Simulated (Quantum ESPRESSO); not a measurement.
# The band structure of puckered PbS, 1 layer

Puckered PbS, 1 layer; a = 4.244 Å in the plane. The plot shows bands calculated in Quantum ESPRESSO with the PBE functional. Dots are the computed points. Zero is the top of the valence band.

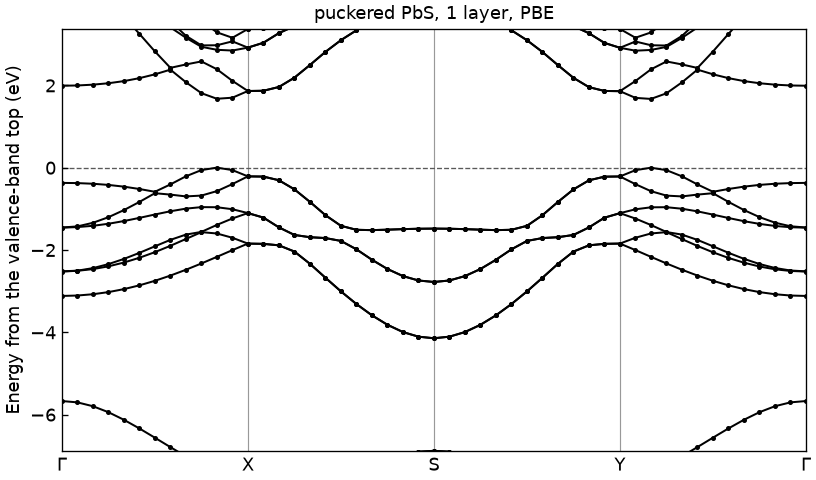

On the lines shown, the highest filled state is between X and Γ (about 17 % of the way from X), the lowest empty one between Y and Γ (about 17 % of the way from Y). The gap is 1.67 eV, only 2 meV less than the smallest vertical one. Another maximum, between Y and Γ (about 17 % of the way from Y), lies only 2 meV lower. Another minimum, between X and Γ (about 17 % of the way from X), lies only 4 meV higher. The uppermost set of filled bands, six in number, spans 4.1 eV on these lines. PBE as a rule gives too small a gap, so the measured one is probably larger. Spin–orbit coupling is left out.

```
point  highest filled (eV)  lowest empty (eV)  difference (eV)
    Γ                −0.37               1.99             2.36
    X                −0.21               1.86             2.07
    S                −1.48               4.03             5.51
    Y                −0.21               1.86             2.07
```

Some of these levels lie outside the frame of the plot.

Measured cost of this study's runs, whether or not they are used above (Quantum ESPRESSO's pw.x, PBE, PbS, 4 atoms, cutoff 40 Ry), all on 4 MPI ranks of Arm Neoverse V1, shared host:

| run | k-mesh | wall time |
| --- | --- | --- |
| SCF | 8×8×1 | 59 s |
| bands at fixed density | – | 2 min |

Each time is that of one step. Some steps read the files of earlier runs, which need not all be listed here.

[This study's Quantum ESPRESSO runs used version 7.5.]
